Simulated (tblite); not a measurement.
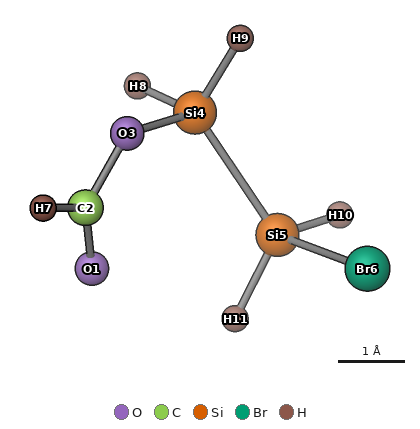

The structure as given in the input (ball-and-stick view, seen at a tilt; atoms are numbered from 1 in the order of the input). Bond lengths as drawn: Br–Si 2.23 Å, C–H 1.10 Å, C–O 1.20 to 1.30 Å, H–Si 1.46 to 1.47 Å, O–Si 1.68 Å and Si–Si 2.31 Å.

**Property calculation, with input and output: CH5BrO2Si2**

The run: property calculation of CH5BrO2Si2, SMILES O=CO[SiH2][SiH2]Br. Method and program: GFN2-xTB, U-SCC (tblite 0.8.0).

The geometry comes from this level: GFN2-xTB.

The input (xtb_job.py):
```python
# GFN2-xTB spin-state energies
import json
import numpy as np
from tblite.interface import Calculator
from tblite.interface import symbols_to_numbers

symbols = list(map(str, np.loadtxt("start.xyz", skiprows=2, usecols=0, dtype=str, ndmin=1)))
numbers = np.array(symbols_to_numbers(symbols))
positions = np.loadtxt("start.xyz", skiprows=2, usecols=(1, 2, 3), ndmin=2) / 0.5291772

def run(charge, uhf):
    tb = Calculator("GFN2-xTB", numbers, positions, charge=charge, uhf=uhf)
    tb.add("spin-polarization", 1.0)
    return tb.singlepoint()

states = [[0, 0], [0, 2], [0, 4], [0, 6]]  # charge, unpaired electrons
runs = [run(q, n) for q, n in states]
e = np.array([x.get('energy') for x in runs])
for (q, n), x in zip(states, e):
    print(f"charge {q:+d}, {n} unpaired: E = {x:.8f} Eh, relative {(x - e[0]) * 2625.4996:.4f} kJ/mol")
out = {k: np.asarray(runs[0].get(k)).tolist() for k in ("energy", "gradient", "charges", "dipole", "orbital-energies", "orbital-occupations")}
out.update(symbols=symbols, positions=(positions * 0.529177210903).tolist(), state_energies=e.tolist(), state_charges=[x.get("charges").tolist() for x in runs])
json.dump(out, open("results.json", "w"))
```

File start.xyz:
```
11

O      1.008670    -0.333300     1.693990
C     -0.104590    -0.032830     2.016990
O     -1.133670    -0.041460     1.216870
Si    -1.030840    -0.519400    -0.390960
Si     0.921910     0.236250    -1.370580
Br     0.907220     2.467920    -1.459620
H     -0.378830     0.288220     3.034770
H     -1.088430    -1.980530    -0.360140
H     -2.286970     0.080150    -0.823760
H      0.970380    -0.118360    -2.791310
H      2.215150    -0.046670    -0.766240
```

Machine: 1 thread of Intel Xeon (Sapphire Rapids), 192 GiB of memory available, shared host.

Command:
```bash
python xtb_job.py
```

The program's output:
```
------------------------------------------------------------
  cycle        total energy    energy error   density error
------------------------------------------------------------
      1     -20.05632118222  -2.0189235E+01   2.9043877E-01
      2     -20.44388229263  -3.8756111E-01   1.1546160E-01
      3     -20.45313276550  -9.2504729E-03   7.3445782E-02
      4     -20.45197381160   1.1589539E-03   3.4174545E-02
      5     -20.45865076109  -6.6769495E-03   1.8950920E-02
      6     -20.45941006669  -7.5930560E-04   1.3176413E-02
      7     -20.45984932880  -4.3926211E-04   1.2173289E-02
      8     -20.46037082571  -5.2149691E-04   5.9881081E-03
      9     -20.46044900247  -7.8176756E-05   2.7311224E-03
     10     -20.46047902887  -3.0026404E-05   2.8453885E-03
     11     -20.46051042321  -3.1394334E-05   1.2758342E-03
     12     -20.46051619112  -5.7679160E-06   1.8314654E-04
     13     -20.46051633295  -1.4182417E-07   1.0963440E-04
     14     -20.46051637204  -3.9092580E-08   5.3386046E-05
     15     -20.46051638286  -1.0823232E-08   1.6677350E-05
------------------------------------------------------------

 total:                                   0.017 sec
------------------------------------------------------------
  cycle        total energy    energy error   density error
------------------------------------------------------------
      1     -19.74586053464  -1.9878774E+01   3.1249954E-01
      2     -19.73196045834   1.3900076E-02   2.4005126E-01
      3     -20.11313232729  -3.8117187E-01   1.5544534E-01
      4     -20.27951492305  -1.6638260E-01   1.3866957E-01
      5     -20.23550556105   4.4009362E-02   1.2177135E-01
      6     -20.30272119574  -6.7215635E-02   7.4472468E-02
      7     -20.27785187702   2.4869319E-02   7.1726091E-02
      8     -20.31393084486  -3.6078968E-02   4.5700905E-02
      9     -20.31480104041  -8.7019556E-04   3.4496065E-02
     10     -20.31704685490  -2.2458145E-03   3.0579208E-02
     11     -20.31778617671  -7.3932181E-04   2.4937835E-02
     12     -20.31440067534   3.3855014E-03   2.5805906E-02
     13     -20.31671138734  -2.3107120E-03   2.0885702E-02
     14     -20.31878635045  -2.0749631E-03   4.5820953E-03
     15     -20.31878001143   6.3390124E-06   5.0087968E-03
     16     -20.31873662120   4.3390231E-05   3.1373590E-03
     17     -20.31880441082  -6.7789613E-05   2.5964246E-03
     18     -20.31880744747  -3.0366488E-06   1.8478492E-03
     19     -20.31880841371  -9.6624780E-07   1.3043849E-03
     20     -20.31881413822  -5.7245055E-06   5.7522104E-04
     21     -20.31881619844  -2.0602236E-06   7.5901897E-05
     22     -20.31881618282   1.5622632E-08   1.0588814E-04
     23     -20.31881620852  -2.5704907E-08   3.2955400E-05
     24     -20.31881621069  -2.1640503E-09   1.6409089E-05
------------------------------------------------------------

 total:                                   0.030 sec
------------------------------------------------------------
  cycle        total energy    energy error   density error
------------------------------------------------------------
      1     -19.64294574977  -1.9775859E+01   2.8964702E-01
      2     -19.54937275250   9.3572997E-02   2.4074664E-01
      3     -19.92634598990  -3.7697324E-01   1.8625457E-01
      4     -20.10360538309  -1.7725939E-01   1.3902482E-01
      5     -20.08362255387   1.9982829E-02   1.3534983E-01
      6     -19.98301262395   1.0060993E-01   1.2078569E-01
      7     -20.12425779006  -1.4124517E-01   6.7585028E-02
      8     -20.12325079987   1.0069902E-03   5.1913954E-02
      9     -20.13652017229  -1.3269372E-02   3.4052674E-02
     10     -20.13312061142   3.3995609E-03   2.8797601E-02
     11     -20.13507341736  -1.9528059E-03   2.2619708E-02
     12     -20.13438058541   6.9283196E-04   1.9709453E-02
     13     -20.13285986652   1.5207189E-03   3.3386883E-02
     14     -20.13679159598  -3.9317295E-03   1.9218729E-02
     15     -20.13740219085  -6.1059487E-04   1.1737858E-02
     16     -20.13830761351  -9.0542266E-04   4.2689623E-03
     17     -20.13812455466   1.8305885E-04   7.0619051E-03
     18     -20.13832927850  -2.0472384E-04   3.9194589E-03
     19     -20.13832035646   8.9220475E-06   3.7088623E-03
     20     -20.13833312004  -1.2763588E-05   2.9377383E-03
     21     -20.13835755994  -2.4439900E-05   1.5190846E-03
     22     -20.13836614334  -8.5833918E-06   4.7375741E-04
     23     -20.13836663891  -4.9557391E-07   2.0611188E-04
     24     -20.13836664100  -2.0901609E-09   1.6608092E-04
     25     -20.13836665490  -1.3904661E-08   7.0202026E-05
     26     -20.13836665694  -2.0319320E-09   5.4786275E-05
     27     -20.13836667210  -1.5166723E-08   3.9960178E-05
     28     -20.13836668701  -1.4908021E-08   9.6549514E-06
------------------------------------------------------------

 total:                                   0.034 sec
------------------------------------------------------------
  cycle        total energy    energy error   density error
------------------------------------------------------------
      1     -19.54725078196  -1.9680164E+01   2.9311119E-01
      2     -19.18642173599   3.6082905E-01   2.9508652E-01
      3     -19.71244706195  -5.2602533E-01   1.6570382E-01
      4     -19.40138880023   3.1105826E-01   1.8105842E-01
      5     -19.91473721902  -5.1334842E-01   7.5086117E-02
      6     -19.92461416285  -9.8769438E-03   7.6529966E-02
      7     -19.93494361033  -1.0329447E-02   4.8162113E-02
      8     -19.87442098376   6.0522627E-02   7.1622033E-02
      9     -19.88961993919  -1.5198955E-02   8.5110534E-02
     10     -19.93440593059  -4.4785991E-02   2.0613583E-02
     11     -19.93548827576  -1.0823452E-03   1.7871784E-02
     12     -19.93604422643  -5.5595067E-04   1.1796896E-02
     13     -19.93664121864  -5.9699221E-04   6.7615558E-03
     14     -19.93604473746   5.9648118E-04   1.1097679E-02
     15     -19.93679713723  -7.5239977E-04   2.2401792E-03
     16     -19.93677933836   1.7798877E-05   2.6833454E-03
     17     -19.93656185698   2.1748138E-04   7.2047685E-03
     18     -19.93665776228  -9.5905305E-05   5.9006564E-03
     19     -19.93662494076   3.2821524E-05   6.2346883E-03
     20     -19.93680327603  -1.7833527E-04   1.1919542E-03
     21     -19.93680967995  -6.4039129E-06   4.4073969E-04
     22     -19.93680997809  -2.9814505E-07   4.6822452E-04
     23     -19.93681058791  -6.0982362E-07   3.2507285E-04
     24     -19.93681076380  -1.7588918E-07   2.1536888E-04
     25     -19.93681094514  -1.8133665E-07   6.0327203E-05
     26     -19.93681095408  -8.9352596E-09   2.9858788E-05
     27     -19.93681095629  -2.2183713E-09   1.2099506E-05
------------------------------------------------------------

 total:                                   0.027 sec
charge +0, 0 unpaired: E = -20.46051638 Eh, relative 0.0000 kJ/mol
charge +0, 2 unpaired: E = -20.31881621 Eh, relative 372.0337 kJ/mol
charge +0, 4 unpaired: E = -20.13836669 Eh, relative 845.8039 kJ/mol
charge +0, 6 unpaired: E = -19.93681096 Eh, relative 1374.9884 kJ/mol
```

Key numbers:

```csv
quantity,value
outcome,converged
total energy,−20.460516 hartree
basis functions,44
largest force,0.026 eV/Å
HOMO,−10.97 eV
LUMO,−7.50 eV
dipole moment,5.97 D
peak memory,0.11 GiB
```

Cost: the tblite run behind this (11 atoms in its input) took 0.28 s (wall time) on one thread of Intel Xeon Platinum 8488C (Sapphire Rapids). The machine was shared with other jobs.
